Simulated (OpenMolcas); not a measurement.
## Run report: C₂HF₃ (charge +1), single-point calculation (part 2 of 2)

C₂HF₃, charge +1, multiplicity 2; HF/STO-3G, UHF (OpenMolcas 26.06). The geometry is that of the parent species in another charge or spin state. The geometry comes from this level: PBE0-D4/def2-TZVP.

Geometry of the input (Å):
```
F  -0.8860  -0.7756  1.3119
C  -0.3533  0.1816  0.5536
C  0.3427  -0.1213  -0.5266
F  0.5778  -1.3341  -0.9553
F  0.8855  0.7870  -1.3031
H  -0.5246  1.1984  0.8734
```

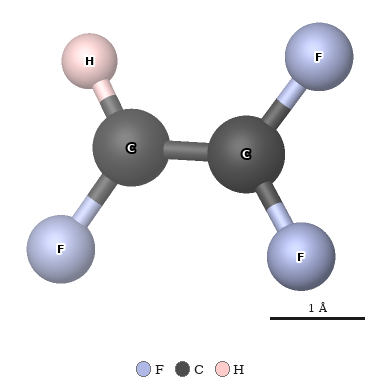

*The input geometry (ball-and-stick view, seen at a tilt).*

What the program printed, continued
```
      Basis set list:
        1 F1     1s                 10 C2     2pz                19 F4     2py
        2 F1     1s                 11 C3     1s                 20 F4     2pz
        3 F1     2px                12 C3     1s                 21 F5     1s
        4 F1     2py                13 C3     2px                22 F5     1s
        5 F1     2pz                14 C3     2py                23 F5     2px
        6 C2     1s                 15 C3     2pz                24 F5     2py
        7 C2     1s                 16 F4     1s                 25 F5     2pz
        8 C2     2px                17 F4     1s                 26 H6     1s
        9 C2     2py                18 F4     2px

  Index Energy  Occupation Coefficients ...

    1  -26.4158    1.0000         16 F4     1s     ( 0.995),

    2  -26.4113    1.0000         21 F5     1s     ( 0.995),

    3  -26.3975    1.0000          1 F1     1s     ( 0.995),

    4  -11.6359    1.0000         11 C3     1s     ( 0.993),

    5  -11.5278    1.0000          6 C2     1s     ( 0.992),

    6   -1.9530    1.0000         17 F4     1s     ( 0.620),    22 F5     1s     ( 0.574),

    7   -1.8889    1.0000          2 F1     1s     (-0.831),

    8   -1.8793    1.0000          2 F1     1s     ( 0.351),    17 F4     1s     (-0.632),    22 F5     1s     ( 0.605),

    9   -1.3895    1.0000          2 F1     1s     (-0.269),     7 C2     1s     ( 0.467),    12 C3     1s     ( 0.410),

   10   -1.0995    1.0000          4 F1     2py    ( 0.220),     7 C2     1s     ( 0.355),    12 C3     1s     (-0.434),    17 F4     1s     ( 0.361),
                                  19 F4     2py    (-0.370),    22 F5     1s     ( 0.274),    24 F5     2py    ( 0.292),

   11   -1.0397    1.0000          4 F1     2py    ( 0.234),     9 C2     2py    ( 0.296),    10 C2     2pz    ( 0.197),    13 C3     2px    ( 0.197),
                                  15 C3     2pz    (-0.292),    18 F4     2px    ( 0.168),    20 F4     2pz    (-0.247),    22 F5     1s     (-0.301),
                                  24 F5     2py    (-0.331),    26 H6     1s     ( 0.204),

   12   -1.0074    1.0000          3 F1     2px    ( 0.220),     8 C2     2px    ( 0.241),    13 C3     2px    ( 0.384),    15 C3     2pz    ( 0.252),
                                  18 F4     2px    ( 0.393),    20 F4     2pz    ( 0.257),    23 F5     2px    ( 0.378),    25 F5     2pz    ( 0.248),

   13   -1.0037    1.0000          2 F1     1s     ( 0.285),     4 F1     2py    (-0.313),     7 C2     1s     (-0.204),    10 C2     2pz    (-0.205),
                                  14 C3     2py    ( 0.380),    17 F4     1s     ( 0.266),    19 F4     2py    (-0.334),    23 F5     2px    (-0.224),
                                  25 F5     2pz    ( 0.348),

   14   -0.9146    1.0000          3 F1     2px    (-0.685),     5 F1     2pz    (-0.435),

   15   -0.9144    1.0000          3 F1     2px    (-0.307),     5 F1     2pz    ( 0.494),     9 C2     2py    ( 0.389),    20 F4     2pz    ( 0.349),

   16   -0.8660    1.0000         18 F4     2px    (-0.589),    20 F4     2pz    (-0.386),    23 F5     2px    ( 0.595),    25 F5     2pz    ( 0.390),

   17   -0.8612    1.0000          4 F1     2py    ( 0.499),    18 F4     2px    (-0.269),    20 F4     2pz    ( 0.404),    23 F5     2px    (-0.294),
                                  25 F5     2pz    ( 0.461),

   18   -0.8378    1.0000         19 F4     2py    ( 0.497),    20 F4     2pz    (-0.380),    24 F5     2py    ( 0.676),

   19   -0.7943    1.0000          3 F1     2px    ( 0.278),     4 F1     2py    (-0.521),     5 F1     2pz    (-0.454),    20 F4     2pz    ( 0.322),
                                  26 H6     1s     ( 0.263),

   20   -0.6696    1.0000          3 F1     2px    ( 0.411),     5 F1     2pz    ( 0.269),     8 C2     2px    (-0.515),    10 C2     2pz    (-0.337),
                                  13 C3     2px    (-0.336),    18 F4     2px    ( 0.305),    23 F5     2px    ( 0.310),

   21   -0.0895    0.0000          8 C2     2px    ( 0.609),    10 C2     2pz    ( 0.399),    13 C3     2px    (-0.712),    15 C3     2pz    (-0.466),

   22    0.1343    0.0000          2 F1     1s     ( 0.336),     4 F1     2py    ( 0.374),     5 F1     2pz    (-0.359),     9 C2     2py    ( 0.523),
                                  14 C3     2py    ( 0.661),

   23    0.2314    0.0000          7 C2     1s     ( 0.735),    12 C3     1s     (-1.175),    19 F4     2py    ( 0.593),

   24    0.3114    0.0000          7 C2     1s     (-1.001),    26 H6     1s     ( 0.907),

--

      All orbitals with orbital energies smaller than  E(LUMO)+0.5 are printed

++    Molecular orbitals:
      -------------------

      Title: UHF orbitals (beta)

      Molecular orbitals for symmetry species 1: a

      Basis set list:
        1 F1     1s                 10 C2     2pz                19 F4     2py
        2 F1     1s                 11 C3     1s                 20 F4     2pz
        3 F1     2px                12 C3     1s                 21 F5     1s
        4 F1     2py                13 C3     2px                22 F5     1s
        5 F1     2pz                14 C3     2py                23 F5     2px
        6 C2     1s                 15 C3     2pz                24 F5     2py
        7 C2     1s                 16 F4     1s                 25 F5     2pz
        8 C2     2px                17 F4     1s                 26 H6     1s
        9 C2     2py                18 F4     2px

  Index Energy  Occupation Coefficients ...

    1  -26.4124    1.0000         16 F4     1s     ( 0.995),

    2  -26.4081    1.0000         21 F5     1s     ( 0.995),

    3  -26.3921    1.0000          1 F1     1s     ( 0.995),

    4  -11.6316    1.0000         11 C3     1s     ( 0.993),

    5  -11.5153    1.0000          6 C2     1s     ( 0.993),

    6   -1.9377    1.0000         17 F4     1s     ( 0.618),    22 F5     1s     ( 0.579),

    7   -1.8674    1.0000          2 F1     1s     (-0.463),    17 F4     1s     (-0.515),    22 F5     1s     ( 0.618),

    8   -1.8591    1.0000          2 F1     1s     ( 0.777),    17 F4     1s     (-0.397),

    9   -1.3298    1.0000          2 F1     1s     (-0.246),     7 C2     1s     ( 0.421),    12 C3     1s     ( 0.430),    15 C3     2pz    ( 0.233),
                                  22 F5     1s     (-0.221),

   10   -1.0830    1.0000          4 F1     2py    ( 0.205),     7 C2     1s     ( 0.312),    12 C3     1s     (-0.403),    17 F4     1s     ( 0.366),
                                  19 F4     2py    (-0.401),    22 F5     1s     ( 0.283),    24 F5     2py    ( 0.328),

   11   -1.0294    1.0000          4 F1     2py    ( 0.249),     5 F1     2pz    ( 0.155),     7 C2     1s     ( 0.175),     9 C2     2py    ( 0.294),
                                  10 C2     2pz    ( 0.193),    13 C3     2px    ( 0.183),    14 C3     2py    ( 0.164),    15 C3     2pz    (-0.270),
                                  18 F4     2px    ( 0.176),    20 F4     2pz    (-0.262),    22 F5     1s     (-0.290),    24 F5     2py    (-0.307),
                                  25 F5     2pz    ( 0.160),    26 H6     1s     ( 0.233),

   12   -0.9954    1.0000          2 F1     1s     ( 0.289),     4 F1     2py    (-0.341),     5 F1     2pz    ( 0.186),     7 C2     1s     (-0.211),
                                  10 C2     2pz    (-0.208),    14 C3     2py    ( 0.366),    17 F4     1s     ( 0.256),    19 F4     2py    (-0.330),
                                  23 F5     2px    (-0.225),    25 F5     2pz    ( 0.349),

   13   -0.9329    1.0000         13 C3     2px    ( 0.382),    15 C3     2pz    ( 0.250),    18 F4     2px    ( 0.451),    20 F4     2pz    ( 0.295),
                                  23 F5     2px    ( 0.445),    25 F5     2pz    ( 0.291),

   14   -0.9100    1.0000          3 F1     2px    (-0.324),     5 F1     2pz    ( 0.490),     9 C2     2py    ( 0.385),    20 F4     2pz    ( 0.334),

   15   -0.8539    1.0000          4 F1     2py    ( 0.490),    18 F4     2px    (-0.281),    20 F4     2pz    ( 0.423),    23 F5     2px    (-0.291),
                                  25 F5     2pz    ( 0.455),

   16   -0.8333    1.0000         19 F4     2py    ( 0.495),    20 F4     2pz    (-0.376),    24 F5     2py    ( 0.678),

   17   -0.8058    1.0000          3 F1     2px    (-0.717),     5 F1     2pz    (-0.469),

   18   -0.7933    1.0000         18 F4     2px    (-0.567),    20 F4     2pz    (-0.371),    23 F5     2px    ( 0.609),    25 F5     2pz    ( 0.399),

   19   -0.7853    1.0000          3 F1     2px    (-0.279),     4 F1     2py    ( 0.519),     5 F1     2pz    ( 0.456),    20 F4     2pz    (-0.316),
                                  26 H6     1s     (-0.278),

   20   -0.2470    0.0000          3 F1     2px    ( 0.333),     8 C2     2px    (-0.444),    10 C2     2pz    (-0.291),    13 C3     2px    (-0.477),
                                  15 C3     2pz    (-0.312),    18 F4     2px    ( 0.306),    23 F5     2px    ( 0.303),

   21    0.0475    0.0000          8 C2     2px    ( 0.683),    10 C2     2pz    ( 0.447),    13 C3     2px    (-0.631),    15 C3     2pz    (-0.414),

   22    0.1479    0.0000          9 C2     2py    ( 0.530),    14 C3     2py    ( 0.683),    26 H6     1s     (-0.349),

--

++    Molecular charges:
      ------------------

      Mulliken charges per centre and basis function type
      ---------------------------------------------------

                            F1                      C2                      C3                      F4                      F5                      H6
                     alpha        beta       alpha        beta       alpha        beta       alpha        beta       alpha        beta       alpha        beta
      1s           1.9752      1.9714      1.5894      1.5410      1.5336      1.5284      1.9733      1.9709      1.9735      1.9713      0.3695      0.4118
      2px          0.9149      0.8076      0.5749      0.2567      0.4800      0.3429      0.9440      0.8780      0.8967      0.8337      0.0000      0.0000
      2pz          0.8581      0.8192      0.4966      0.3550      0.4638      0.4116      0.9275      0.9001      0.8434      0.8197      0.0000      0.0000
      2py          0.7991      0.8112      0.5082      0.4841      0.3771      0.3731      0.6852      0.6925      0.8159      0.8199      0.0000      0.0000
      Total        4.5473      4.4094      3.1692      2.6368      2.8546      2.6560      4.5300      4.4415      4.5295      4.4445      0.3695      0.4118
      Total              8.9567                  5.8060                  5.5106                  8.9715                  8.9740                  0.7813

      Charge            0.0433                  0.1940                  0.4894                  0.0285                  0.0260                  0.2187

      Total electronic charge=   39.000000

      Total            charge=    1.000000
--

++    Molecular orbitals:
      -------------------

      Title: Natural orbitals

      Molecular orbitals for symmetry species 1: a

      Basis set list:
        1 F1     1s                 10 C2     2pz                19 F4     2py
        2 F1     1s                 11 C3     1s                 20 F4     2pz
        3 F1     2px                12 C3     1s                 21 F5     1s
        4 F1     2py                13 C3     2px                22 F5     1s
        5 F1     2pz                14 C3     2py                23 F5     2px
        6 C2     1s                 15 C3     2pz                24 F5     2py
        7 C2     1s                 16 F4     1s                 25 F5     2pz
        8 C2     2px                17 F4     1s                 26 H6     1s
        9 C2     2py                18 F4     2px

  Index Energy  Occupation Coefficients ...

    1  -26.4133    2.0000         16 F4     1s     ( 0.995),

    2  -26.4089    2.0000         21 F5     1s     ( 0.995),

    3  -26.3943    2.0000          1 F1     1s     ( 0.995),

    4  -11.6237    2.0000         11 C3     1s     ( 0.995),

    5  -11.5056    2.0000          6 C2     1s     ( 0.999),

    6   -1.9417    2.0000         17 F4     1s     ( 0.604),    22 F5     1s     ( 0.577),

    7   -1.8561    2.0000          2 F1     1s     (-0.830),

    8   -1.8097    2.0000          2 F1     1s     (-0.337),    17 F4     1s     ( 0.535),    22 F5     1s     (-0.522),

    9   -0.9385    2.0000          4 F1     2py    (-0.291),    18 F4     2px    (-0.358),    20 F4     2pz    ( 0.533),    24 F5     2py    ( 0.379),
                                  25 F5     2pz    ( 0.288),

   10   -0.8934    2.0000          3 F1     2px    (-0.315),     4 F1     2py    ( 0.593),     5 F1     2pz    ( 0.469),    24 F5     2py    ( 0.386),

   11   -0.9019    2.0000          3 F1     2px    ( 0.662),     5 F1     2pz    ( 0.454),

   12   -0.8579    2.0000         18 F4     2px    ( 0.332),    19 F4     2py    ( 0.325),    20 F4     2pz    (-0.494),    24 F5     2py    ( 0.522),
                                  25 F5     2pz    ( 0.348),

   13   -0.8297    2.0000         18 F4     2px    (-0.587),    20 F4     2pz    (-0.382),    23 F5     2px    ( 0.599),    25 F5     2pz    ( 0.390),

   14   -1.0048    2.0000         14 C3     2py    ( 0.419),    17 F4     1s     ( 0.468),    19 F4     2py    (-0.484),    22 F5     1s     (-0.408),
                                  24 F5     2py    (-0.325),    25 F5     2pz    ( 0.270),

   15   -1.0522    2.0000          5 F1     2pz    (-0.216),     8 C2     2px    (-0.252),    10 C2     2pz    ( 0.391),    12 C3     1s     (-0.204),
                                  13 C3     2px    ( 0.252),    15 C3     2pz    (-0.391),    25 F5     2pz    ( 0.208),

   16   -1.1536    1.9999         12 C3     1s     (-0.573),    17 F4     1s     ( 0.407),    19 F4     2py    (-0.335),    22 F5     1s     ( 0.431),
                                  25 F5     2pz    (-0.300),

   17   -0.9367    1.9997          2 F1     1s     ( 0.361),     4 F1     2py    (-0.469),     5 F1     2pz    ( 0.273),     9 C2     2py    ( 0.521),
                                  26 H6     1s     ( 0.295),

   18   -1.1558    1.9993          7 C2     1s     ( 0.633),    26 H6     1s     ( 0.327),

   19   -0.9257    1.9990          3 F1     2px    (-0.299),    13 C3     2px    ( 0.326),    18 F4     2px    ( 0.464),    20 F4     2pz    ( 0.304),
                                  23 F5     2px    ( 0.456),    25 F5     2pz    ( 0.299),

   20   -0.4570    1.0000          3 F1     2px    ( 0.368),     8 C2     2px    (-0.544),    10 C2     2pz    (-0.356),    13 C3     2px    (-0.374),

   21   -0.0249    0.0010          8 C2     2px    ( 0.608),    10 C2     2pz    ( 0.398),    13 C3     2px    (-0.704),    15 C3     2pz    (-0.462),

   22    0.3107    0.0007          7 C2     1s     (-1.372),    26 H6     1s     ( 0.983),

   23    0.2675    0.0003          9 C2     2py    (-1.011),    26 H6     1s     ( 0.766),

   24    0.2609    0.0001         12 C3     1s     ( 1.088),    19 F4     2py    (-0.583),

   25    0.5663    0.0000          7 C2     1s     (-0.635),     8 C2     2px    (-0.652),    10 C2     2pz    ( 1.012),    12 C3     1s     ( 0.794),
                                  13 C3     2px    (-0.591),    15 C3     2pz    ( 0.920),

   26    0.3950    0.0000         14 C3     2py    ( 1.101),

--

++    Molecular properties:
      ---------------------

      Charge (e):
                      =    1.0000
      Dipole Moment (debye):
      Origin of the operator (angstrom)=    0.1257   -0.2829   -0.2046
                   X= -5.3897E-01               Y=  1.8248E+00               Z=  9.2768E-01           Total=  2.1168E+00
      Center of Charge (angstrom)
                     X=    0.01353894               Y=    0.09701442               Z=   -0.01146215
      Quadrupole Moment (debye*angstrom):
      Origin of the operator (angstrom)=    0.1257   -0.2829   -0.2046
                  XX= -2.0018E+01              XY= -8.7875E-01              XZ= -1.1862E+00              YY= -1.9401E+01
                  YZ=  1.4197E+00              ZZ= -1.8869E+01
      In traceless form (debye*angstrom)
                  XX= -8.8283E-01              XY= -1.3181E+00              XZ= -1.7793E+00              YY=  4.2316E-02
                  YZ=  2.1295E+00              ZZ=  8.4051E-01
--

--- Stop Module: scf /rc=_RC_ALL_IS_WELL_ ---

.##################.
.# Happy landing! #.
.##################.

    Timing: Wall=1.80 User=1.37 System=0.40
```

Results in brief

- outcome: converged
- total energy: −369.180636 hartree
- basis functions: 26
- ⟨S²⟩: 0.754
- wall time: 2.1 s
- peak memory: 0.37 GiB

Hardware used: one thread of Arm Neoverse V1. The host was shared with other jobs.
